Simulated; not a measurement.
# Electron–phonon scattering in NbAlSi in the AlB2 type

Aim: how strongly do electrons couple to phonons in NbAlSi in the AlB2 type, and what resistivity does that give?

Main program and level: unnamed code; DFT PBE, scalar-relativistic, plane waves, PAW; PAW set soft_1.

The structure was built from a prototype and need not be the compound's stable phase.

## 1. Set-up

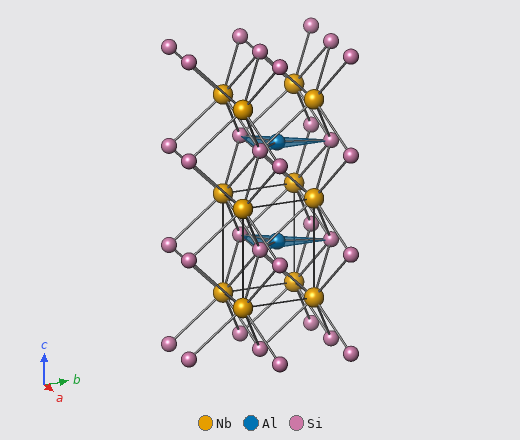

Start, viewed slightly off an axis; niobium orange, aluminium blue, silicon pink. 1×1×2 cells are drawn. Some periodic images of atoms are drawn too.

As a file:

```cif
data_structure
_symmetry_space_group_name_H-M 'P-6m2'
_symmetry_Int_Tables_number 187
_cell_length_a 3.9153
_cell_length_b 3.9153
_cell_length_c 4.1110
_cell_angle_alpha 90.000
_cell_angle_beta 90.000
_cell_angle_gamma 120.000
_cell_volume 54.58
loop_
_atom_site_label
_atom_site_type_symbol
_atom_site_symmetry_multiplicity
_atom_site_Wyckoff_symbol
_atom_site_fract_x
_atom_site_fract_y
_atom_site_fract_z
_atom_site_occupancy
Nb1 Nb 1 a 0.00000 0.00000 0.00000 1
Al1 Al 1 d 0.33333 0.66667 0.50000 1
Si1 Si 1 f 0.66667 0.33333 0.50000 1
```

## 2. Relaxing cell and atoms

The structure is brought to rest under this functional.

input.yaml reads:

```yaml
crystal:
  lattice:
    - [3.91526, 0.0, 0.0]
    - [-1.95763, 3.39072, 0.0]
    - [0.0, 0.0, 4.11102]
  atoms:
    - { symbol: Nb, position: [0.0, 0.0, 0.0] }
    - { symbol: Al, position: [0.33333333, 0.66666667, 0.5] }
    - { symbol: Si, position: [0.66666667, 0.33333333, 0.5] }
kpoints:
  mp_grid: { grid: [9, 9, 8] }
hamiltonian:
  xc: pbe
  pseudopotentials: { kind: paw, paw: { folder: soft_1 } }
scf:
  occupations: { method: gaussian, width: 0.1 }
output:
  forces: true
  stress: true
  eigenvalues: true
relax:
  adjacent_minimum: "off"
  f_tol: 0.005
  max_steps: 80
  cell: { stress_tol: 0.05 }
```

Launch:

```sh
$ dft run input.yaml --threads 4 --pin off --max-ram 12288MiB --backend cpu --events-out ev --progress --plain --runs-dir out
```

Numbers of over 12 decimals in the logs are rounded to 6 here.

What it wrote:

```text
Engine: dft, aarch64-unknown-linux-gnu
Pseudopotentials: kind: paw
Pseudopotential: Nb, paw, valence charge 13, recommended cutoff 420 eV (normal), soft_1/Nb.paw
Pseudopotential: Al, paw, valence charge 3, recommended cutoff 420 eV (normal), soft_1/Al.paw
Pseudopotential: Si, paw, valence charge 4, recommended cutoff 420 eV (normal), soft_1/Si.paw
Functional definition: PBE
  parameter kappa = 0.804
  parameter beta = 0.066725
  exchange = pbe_x(kappa = kappa, mu = beta*pi^2/3)
  correlation = pbe_c(beta = beta)
Crystal: 3 atoms, lattice volume = 54.576 Å³
Basis set: ecut = 420 eV, 1105 PW (Γ), exchange–correlation on 54×54×60 points (8 copies of the dense FFT grid, shifted against one another)
Bands: 14, of which v1, the nominal top of the filled ones, is band 10 counted from 1 (9 counted from 0)
Symmetry: 12 space group operations
Space group: P-6m2 (ITA 187), of the structure as read, at distance tolerance 3.8e-5 Å
k-points: 60 of 648 (time reversal used)
Non-local potential: Nb, projectors of the file, l = 0: 3, l = 1: 2, l = 2: 2, l = 3: 1
Non-local potential: Al, projectors of the file, l = 0: 2, l = 1: 2, l = 2: 1
Non-local potential: Si, projectors of the file, l = 0: 2, l = 1: 2, l = 2: 1
PAW form: soft (Blöchl's): semilocal exchange-correlation on the pseudo side does not see the compensation charge
PAW one-centre angular grid: Nb, 590 points (default); XC on 64 Gauss nodes
PAW one-centre angular grid: Al, 110 points (default); XC on 64 Gauss nodes
PAW one-centre angular grid: Si, 110 points (default); XC on 64 Gauss nodes
Initial density: superposition of atomic densities (chi_scale 0.1, normalization cell, long waves kept (reshape's long-wave potential 0.00 eV rms))
Initial wavefunctions: pseudopotential atomic-orbital guess
Functional: x = pbe(κ = 0.804, μ = 0.219515), c = pbe(β = 0.066725)
SCF iter   1: F=—  HF=-5726.304030 eV  |F-HF|=—  |Δ(HF+E_count)|=         —  Δρ=8.51e-2  dr2=9.77e0  ethr=3.10e-3  ⟨swp⟩=5.7  Hψ=5143  notcnv=0
preconditioner: auto → none  [metal: Δε(μ)=0.027 eV  Ē_g=6.481 eV  σ=0.100 eV  W_gap=0.15  n_scr=8 (ndim 8)  ℏωp=17.4 eV  f_vac=0.000  D(μ)=1.66/eV (n_scr^D=8)  sad-step TF]
SCF iter   2: F=—  HF=-5725.110113 eV  |F-HF|=—  |Δ(HF+E_count)|=    1.19e0  Δρ=5.55e-2  dr2=4.16e0  ethr=3.10e-3  ⟨swp⟩=2.8  Hψ=1980  notcnv=0  defer=3
SCF iter   3: F=—  HF=-5724.322955 eV  |F-HF|=—  |Δ(HF+E_count)|=   7.87e-1  Δρ=6.27e-3  dr2=3.45e-2  ethr=3.10e-3  ⟨swp⟩=3.1  Hψ=1936  notcnv=0  defer=3
SCF iter   4: F=—  HF=-5724.318744 eV  |F-HF|=—  |Δ(HF+E_count)|=   4.21e-3  Δρ=1.44e-3  dr2=2.24e-3  ethr=1.73e-4  ⟨swp⟩=3.0  Hψ=1997  notcnv=0  defer=2
SCF iter   5: F=—  HF=-5724.318212 eV  |F-HF|=—  |Δ(HF+E_count)|=   5.32e-4  Δρ=6.22e-4  dr2=3.89e-4  ethr=1.12e-5  ⟨swp⟩=2.1  Hψ=1179  notcnv=0  defer=2
SCF iter   6: F=—  HF=-5724.318155 eV  |F-HF|=—  |Δ(HF+E_count)|=   5.68e-5  Δρ=1.16e-4  dr2=8.23e-6  ethr=1.95e-6  ⟨swp⟩=2.2  Hψ=1010  notcnv=0  defer=2
SCF iter   7: F=—  HF=-5724.318136 eV  |F-HF|=—  |Δ(HF+E_count)|=   1.89e-5  Δρ=2.61e-5  dr2=3.59e-7  ethr=4.11e-8  ⟨swp⟩=2.9  Hψ=1499  notcnv=0  defer=2
SCF iter   8: F=-5724.318137 eV  HF=-5724.318137 eV  |F-HF|=4.07e-9  |Δ(HF+E_count)|=   3.97e-8  Δρ=5.35e-6  dr2=8.10e-9  ethr=5.00e-10  ⟨swp⟩=5.2  Hψ=3870  notcnv=0
SCF 1 converged in 8 iterations: F = -5724.318137 eV  dr2 = 8.10e-9
  greatest PAW one-centre occupation: 0.998 electrons in one spin orbital (limit 2), on the Nb atom at site 0 (counted from 0), in its partial waves of l = 0
relax step   1: F+E_penalty+E_count = -5724.31813652 eV  Δ(F+E_penalty+E_count) = +0.000e0 eV  max|allowed force component| = 1.542e-18 eV/Å  Δτ_max = 0.0000 Å  P = -4.864 GPa  Ω = 54.576 Å³  (8 SCF iters, dr2 threshold 1.00e-7 eV, accepted)
Crystal: 3 atoms, lattice volume = 52.685 Å³
Basis set: ecut = 420 eV, 1057 PW (Γ), exchange–correlation on 54×54×60 points (8 copies of the dense FFT grid, shifted against one another)
Initial density: handed on by an earlier stage of this run
Initial wavefunctions: those handed on with the density
iter 1 solved again at ethr=3.18e-5 eV; its pass at ethr=3.10e-3 eV (dr2=6.37e-3 eV) is discarded
SCF iter   1: F=—  HF=-5724.728406 eV  |F-HF|=—  |Δ(HF+E_count)|=         —  Δρ=4.06e-3  dr2=6.20e-3  ethr=3.18e-5  ⟨swp⟩=2.1  Hψ=5975  notcnv=0
preconditioner: auto → none  [metal: Δε(μ)=0.023 eV  Ē_g=5.764 eV  σ=0.100 eV  W_gap=0.13  n_scr=8 (ndim 8)  ℏωp=17.7 eV  f_vac=0.000  D(μ)=2.63/eV (n_scr^D=20)]
SCF iter   2: F=—  HF=-5724.727628 eV  |F-HF|=—  |Δ(HF+E_count)|=   7.78e-4  Δρ=2.00e-3  dr2=9.94e-4  ethr=3.10e-5  ⟨swp⟩=2.1  Hψ=1161  notcnv=0
SCF iter   3: F=—  HF=-5724.727672 eV  |F-HF|=—  |Δ(HF+E_count)|=   4.45e-5  Δρ=4.76e-4  dr2=1.12e-4  ethr=4.97e-6  ⟨swp⟩=1.3  Hψ=977  notcnv=0
SCF iter   4: F=—  HF=-5724.727636 eV  |F-HF|=—  |Δ(HF+E_count)|=   3.65e-5  Δρ=8.82e-5  dr2=2.02e-6  ethr=5.61e-7  ⟨swp⟩=2.4  Hψ=1203  notcnv=0
iter 5 did not close the SCF: its close was put off for the readings that it lacked (scf_convergence_deferred on its scf_iter line)
SCF iter   5: F=-5724.727636 eV  HF=-5724.727636 eV  |F-HF|=2.03e-8  |Δ(HF+E_count)|=   3.06e-7  Δρ=1.31e-5  dr2=5.54e-8  ethr=1.01e-8  ⟨swp⟩=2.3  Hψ=1241  notcnv=0
SCF iter   6: F=-5724.727636 eV  HF=-5724.727636 eV  |F-HF|=1.14e-9  |Δ(HF+E_count)|=  1.07e-10  Δρ=2.87e-6  dr2=1.37e-9  ethr=2.77e-10  ⟨swp⟩=2.0  Hψ=2898  notcnv=0
SCF 2 converged in 6 iterations: F = -5724.727636 eV  dr2 = 1.37e-9
relax step   2: F+E_penalty+E_count = -5724.72763590 eV  Δ(F+E_penalty+E_count) = -4.095e-1 eV  max|allowed force component| = 6.553e-17 eV/Å  Δτ_max = 0.0000 Å  P = -4.127 GPa  Ω = 52.685 Å³  energy of the carried Pulay correction = +2.006e-4 eV  (6 SCF iters, dr2 threshold 3.00e-7 eV, accepted)
Crystal: 3 atoms, lattice volume = 50.814 Å³
Basis set: ecut = 420 eV, 997 PW (Γ), exchange–correlation on 54×54×60 points (8 copies of the dense FFT grid, shifted against one another)
iter 1 solved again at ethr=2.97e-5 eV; its pass at ethr=3.10e-3 eV (dr2=5.95e-3 eV) is discarded
SCF iter   1: F=—  HF=-5725.067144 eV  |F-HF|=—  |Δ(HF+E_count)|=         —  Δρ=3.54e-3  dr2=5.99e-3  ethr=2.97e-5  ⟨swp⟩=2.1  Hψ=6032  notcnv=0
preconditioner: auto → none  [metal: Δε(μ)=0.011 eV  Ē_g=5.970 eV  σ=0.100 eV  W_gap=0.06  n_scr=8 (ndim 8)  ℏωp=18.0 eV  f_vac=0.000  D(μ)=2.65/eV (n_scr^D=20)]
SCF iter   2: F=—  HF=-5725.066061 eV  |F-HF|=—  |Δ(HF+E_count)|=   1.08e-3  Δρ=1.67e-3  dr2=9.01e-4  ethr=2.97e-5  ⟨swp⟩=2.4  Hψ=1177  notcnv=0
SCF iter   3: F=—  HF=-5725.066060 eV  |F-HF|=—  |Δ(HF+E_count)|=   1.02e-6  Δρ=3.75e-4  dr2=4.29e-5  ethr=4.50e-6  ⟨swp⟩=1.9  Hψ=1267  notcnv=0
[...]
relax step   5: F+E_penalty+E_count = -5725.44549574 eV  Δ(F+E_penalty+E_count) = -1.375e-1 eV  max|allowed force component| = 6.129e-17 eV/Å  Δτ_max = 0.0000 Å  P = +1.093 GPa  Ω = 47.284 Å³  energy of the carried Pulay correction = +8.129e-4 eV  (6 SCF iters, dr2 threshold 3.00e-7 eV, accepted)
relax step   6: F+E_penalty+E_count = -5725.59741878 eV  Δ(F+E_penalty+E_count) = -1.519e-1 eV  max|allowed force component| = 1.812e-17 eV/Å  Δτ_max = 0.0000 Å  P = +0.981 GPa  Ω = 46.595 Å³  energy of the carried Pulay correction = +9.053e-4 eV  (6 SCF iters, dr2 threshold 3.00e-7 eV, accepted)
relax step   7: F+E_penalty+E_count = -5725.87461167 eV  Δ(F+E_penalty+E_count) = -2.772e-1 eV  max|allowed force component| = 1.831e-18 eV/Å  Δτ_max = 0.0000 Å  P = +2.359 GPa  Ω = 45.692 Å³  energy of the carried Pulay correction = +1.023e-3 eV  (6 SCF iters, dr2 threshold 3.00e-7 eV, accepted)
relax step   8: F+E_penalty+E_count = -5726.06128500 eV  Δ(F+E_penalty+E_count) = -1.867e-1 eV  max|allowed force component| = 3.296e-17 eV/Å  Δτ_max = 0.0000 Å  P = +5.648 GPa  Ω = 44.846 Å³  energy of the carried Pulay correction = +1.137e-3 eV  (6 SCF iters, dr2 threshold 3.00e-7 eV, accepted)
relax step   9: F+E_penalty+E_count = -5726.02771705 eV  Δ(F+E_penalty+E_count) = +3.357e-2 eV  max|allowed force component| = 3.908e-17 eV/Å  Δτ_max = 0.0000 Å  P = -7.058 GPa  Ω = 49.232 Å³  energy of the carried Pulay correction = +6.524e-4 eV  (6 SCF iters, dr2 threshold 3.00e-7 eV, rejected (line search))
relax step  10: F+E_penalty+E_count = -5726.09193278 eV  Δ(F+E_penalty+E_count) = -3.065e-2 eV  max|allowed force component| = 2.944e-17 eV/Å  Δτ_max = 0.0000 Å  P = -0.448 GPa  Ω = 46.703 Å³  energy of the carried Pulay correction = +9.271e-4 eV  (8 SCF iters, accepted)
relax step  11: F+E_penalty+E_count = -5726.09220734 eV  Δ(F+E_penalty+E_count) = -2.746e-4 eV  max|allowed force component| = 3.961e-17 eV/Å  Δτ_max = 0.0000 Å  P = +0.003 GPa  Ω = 46.549 Å³  energy of the carried Pulay correction = +9.441e-4 eV  (6 SCF iters, dr2 threshold 3.00e-7 eV, accepted)
relax step  12: F+E_penalty+E_count = -5726.09629264 eV  Δ(F+E_penalty+E_count) = -4.085e-3 eV  max|allowed force component| = 3.980e-17 eV/Å  Δτ_max = 0.0000 Å  P = +0.129 GPa  Ω = 46.549 Å³  stress off target by 1.95e-1 GPa  SCF on the basis re-selected at this cell (its energy is not comparable with the rows above)  (6 SCF iters)
relax step  13: F+E_penalty+E_count = -5726.09632575 eV  Δ(F+E_penalty+E_count) = -3.311e-5 eV  max|allowed force component| = 1.793e-17 eV/Å  Δτ_max = 0.0000 Å  P = +0.007 GPa  Ω = 46.595 Å³  energy of the carried Pulay correction = -5.868e-6 eV  (6 SCF iters, dr2 threshold 9.51e-8 eV, accepted)
iter 1 solved again at ethr=2.34e-8 eV; its pass at ethr=3.10e-3 eV (dr2=4.68e-6 eV) is discarded
SCF iter   1: F=—  HF=-5726.096329 eV  |F-HF|=—  |Δ(HF+E_count)|=         —  Δρ=2.02e-6  dr2=1.24e-9  ethr=2.34e-8  ⟨swp⟩=3.0  Hψ=7276  notcnv=0
SCF iter   2: F=—  HF=-5726.096331 eV  |F-HF|=—  |Δ(HF+E_count)|=   2.74e-6  Δρ=1.18e-6  dr2=6.78e-10  ethr=6.21e-12  ⟨swp⟩=3.0  Hψ=1741  notcnv=0
SCF iter   3: F=—  HF=-5726.096331 eV  |F-HF|=—  |Δ(HF+E_count)|=  6.00e-11  Δρ=7.93e-7  dr2=1.86e-10  ethr=3.39e-12  ⟨swp⟩=1.5  Hψ=986  notcnv=0
iter 4 did not close the SCF: its close was put off for the readings that it lacked (scf_convergence_deferred on its scf_iter line)
SCF iter   4: F=-5726.096331 eV  HF=-5726.096331 eV  |F-HF|=2.73e-12  |Δ(HF+E_count)|=  5.64e-11  Δρ=2.28e-7  dr2=1.46e-11  ethr=1.00e-12  ⟨swp⟩=2.2  Hψ=1140  notcnv=0
iter 5 did not close the SCF: its close was put off for the readings that it lacked (scf_convergence_deferred on its scf_iter line)
SCF iter   5: F=-5726.096331 eV  HF=-5726.096331 eV  |F-HF|=9.09e-13  |Δ(HF+E_count)|=  5.46e-12  Δρ=3.21e-8  dr2=3.80e-13  ethr=1.00e-12  ⟨swp⟩=1.0  Hψ=840  notcnv=0
iter 6 did not close the SCF: its close was put off for the readings that it lacked (scf_convergence_deferred on its scf_iter line)
SCF iter   6: F=-5726.096331 eV  HF=-5726.096331 eV  |F-HF|=0.00e0  |Δ(HF+E_count)|=  9.09e-13  Δρ=1.25e-8  dr2=5.21e-14  ethr=1.00e-12  ⟨swp⟩=1.0  Hψ=840  notcnv=0
iter 7 did not close the SCF: its close was put off for the readings that it lacked (scf_convergence_deferred on its scf_iter line)
SCF iter   7: F=-5726.096331 eV  HF=-5726.096331 eV  |F-HF|=9.09e-13  |Δ(HF+E_count)|=  9.09e-13  Δρ=6.85e-9  dr2=1.58e-14  ethr=1.00e-12  ⟨swp⟩=1.0  Hψ=840  notcnv=0
SCF iter   8: F=-5726.096331 eV  HF=-5726.096331 eV  |F-HF|=1.82e-12  |Δ(HF+E_count)|=    0.00e0  Δρ=3.93e-9  dr2=5.65e-15  ethr=1.00e-12  ⟨swp⟩=2.0  Hψ=2267  notcnv=0
SCF 14 converged in 8 iterations: F = -5726.096331 eV  dr2 = 5.65e-15
relax step  14: F+E_penalty+E_count = -5726.09633144 eV  Δ(F+E_penalty+E_count) = -5.689e-6 eV  max|allowed force component| = 2.197e-17 eV/Å  Δτ_max = 0.0000 Å  P = +0.007 GPa  Ω = 46.595 Å³  stress off target by 1.28e-2 GPa  SCF on the basis re-selected at this cell (its energy is not comparable with the rows above)  (8 SCF iters)
basis re-selected at this cell: Δ(F+E_penalty+E_count) = -5.689e-6 eV, ΔP = +0.000 GPa vs the last step (what re-selecting the basis moved, of the pressure what is left beyond the Pulay correction that the steps carried, after the strain that the cell walked since its last selection, with what the two solves' SCF thresholds leave and, on support functions, any second-order correction that the steps lacked; it is no m [...]
SCF converged after 8 iterations
Free energy (F): -5726.096331 eV
Harris-Foulkes:  -5726.096331 eV  (|F-HF|=1.82e-12)
Internal energy: -5726.085473 eV  (E = F + TS)
E sigma→0 (E₀):  -5726.090902 eV
Entropy (-TS):   -0.010859 eV (-3.620 meV/atom)
Fermi energy:    13.355655 eV
--- Per-component energies (eV) ---
  E_band       = -79.099197
  E_kinetic    = 439.305165
  E_local      = -991.354937  (includes V_loc(G=0)·N_el)
  E_nonlocal   = 127.297064
  E_hartree    = 374.109086
  E_xc         = -261.392894
  E_vxc        = -279.712141  (∫ρ·V_xc dr)
  E_paw        = -4063.356434  (= ΣΔE_a)
  E_vpaw       = -122.852597  (= ΣTr[D̂ρ^β])
  E_aug_tail   = 0.000075  (compensation charges beyond the density's cutoff)
  E_ewald      = -1350.692599
  E_smearing   = -0.010859  (= −TS)
  E_closure    = 0.000000  (closes the sum)
  Σ components = -5726.096331   (vs F -5726.096331, Δ=0.00e0)
--- Forces (eV/Å), atoms counted from 1 ---
  atom   1  Nb    -0.00000000    -0.00000000    -0.00000000
  atom   2  Al    -0.00000000    -0.00000000    -0.00000000
  atom   3  Si     0.00000000    -0.00000000     0.00000000
  max |Σ_I F_I| component: 2.40e-17 eV/Å
--- Stress (GPa, compression-positive) ---
        0.003569      -0.000000       0.000000
       -0.000000       0.003569      -0.000000
        0.000000      -0.000000       0.012809
  P = ⅓ Tr σ = 0.0066 GPa (0.066 kbar)
--- Band table (eV; the first three rows and the last of 60) ---
  k-point 0: bands = [... 6 lower, 8.5291, 10.2553, 10.6095, 13.5729, 13.5729, 16.1909, 16.1909, 17.7706]
  k-point 1: bands = [... 6 lower, 8.7978, 10.6467, 11.0871, 12.8236, 12.8236, 16.7564, 16.7564, 16.9117]
  k-point 2: bands = [... 6 lower, 9.5835, 11.2203, 11.5766, 11.5766, 11.5893, 15.3808, 16.5512, 16.5512]
  k-point 59: bands = [... 6 lower, 8.7497, 10.3180, 11.1283, 12.8313, 13.5886, 14.9348, 14.9485, 15.3068]
--- Relaxed structure (12 steps of the walk, 11 accepted, 2 SCFs on fresh bases) ---
  F+E_penalty+E_count = -5726.09633144 eV   max|allowed force component| = 2.197e-17 eV/Å   (the final SCF, on the basis selected at the relaxed cell)
  cell:  # Å, volume = 46.5950 Å³
    - [4.448756, 0, 0.0]
    - [-2.224378, 3.852735, 0.0]
    - [0.0, 0.0, 2.718516]
  atoms:
    - { symbol: Nb, position: [0, 0, 0.0] }
    - { symbol: Al, position: [0.333333, 0.666667, 0.500000] }
    - { symbol: Si, position: [0.666667, 0.333333, 0.500000] }
```

Wall time 17 s (4 threads of Arm Neoverse V2, shared host); peak memory 0.4 GiB; 63 s of CPU time.

The steps of the relaxation:

```
step  energy less that of the first step (eV)  largest force component (eV/Å)  pressure (GPa)  volume (Å³)
   1                                   0.0000                          0.0000           -4.86        54.58
   2                                  -0.4095                          0.0000           -4.13        52.68
   3                                  -0.7479                          0.0000           -2.87        50.81
   4                                  -0.9899                          0.0000           -0.74        48.84
   5                                  -1.1274                          0.0000            1.09        47.28
   6                                  -1.2793                          0.0000            0.98        46.59
   7                                  -1.5565                          0.0000            2.36        45.69
   8                                  -1.7431                          0.0000            5.65        44.85
   9                                  -1.7096                          0.0000           -7.06        49.23
  10                                  -1.7738                          0.0000           -0.45        46.70
  11                                  -1.7741                          0.0000            0.00        46.55
 12*                                  -1.7782                          0.0000            0.13        46.55
  13                                  -1.7782                          0.0000            0.01        46.60
 14*                                  -1.7782                          0.0000            0.01        46.60
```

Relaxation steps marked * repeat the geometry before them on a plane-wave basis chosen anew for their cell, so energy and pressure can jump there. Relaxation step 9 was tried and not accepted.

The run keeps the 12 symmetry operations that it works with, so distortions that break them were not tested.

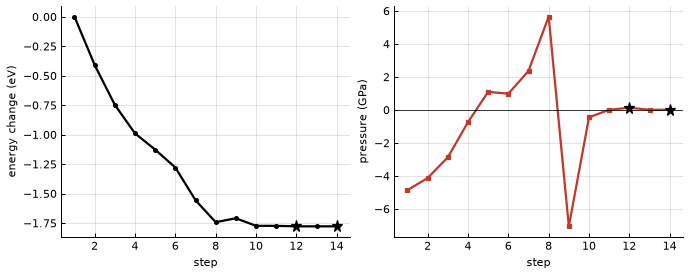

Energy and pressure along the relaxation. Stars mark steps on a basis chosen anew.

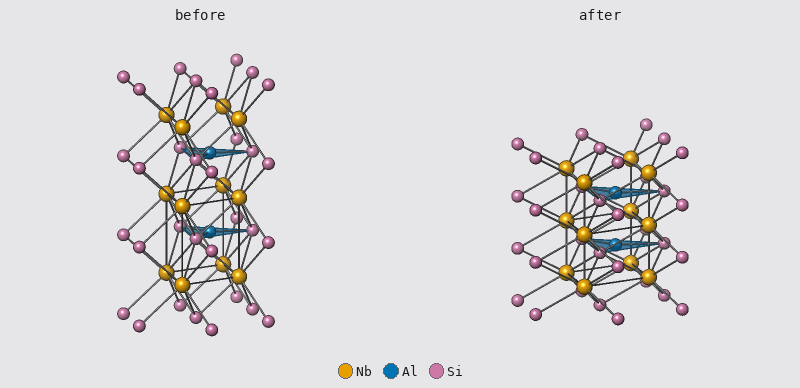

Before and after, at one scale.

```csv
cell as run,before,after,change
a (Å),3.915,4.449,+13.6 %
b (Å),3.915,4.449,+13.6 %
c (Å),4.111,2.719,-33.9 %
volume (Å³/atom),18.19,15.53,-14.6 %
```

The relaxed structure:

```
Nb Al Si
1.0
     4.44876    0.00000    0.00000
    -2.22438    3.85274    0.00000
     0.00000    0.00000    2.71852
Nb Al Si
1 1 1
Direct
  0.00000 0.00000 0.00000
  0.33333 0.66667 0.50000
  0.66667 0.33333 0.50000
```

This step gave:

- pressure: 0.006649 GPa
- volume per atom: 15.53 Å³/atom
- metallic on mesh: yes
- gap on the k-mesh: 0 eV

The largest force is now zero by symmetry and the largest stress component 0.013 GPa.

(Part 1 of 4 ends here.)

[Logs are printed without paths, hosts, clocks, repeated set-up lines and the standing remarks that a program may print on its own settings, such as how far it seeks lower states.]

[Hosts, paths, dates, database ids (printed as entryN), source tags and the programs' standing remarks are cut or masked in the printed files.]
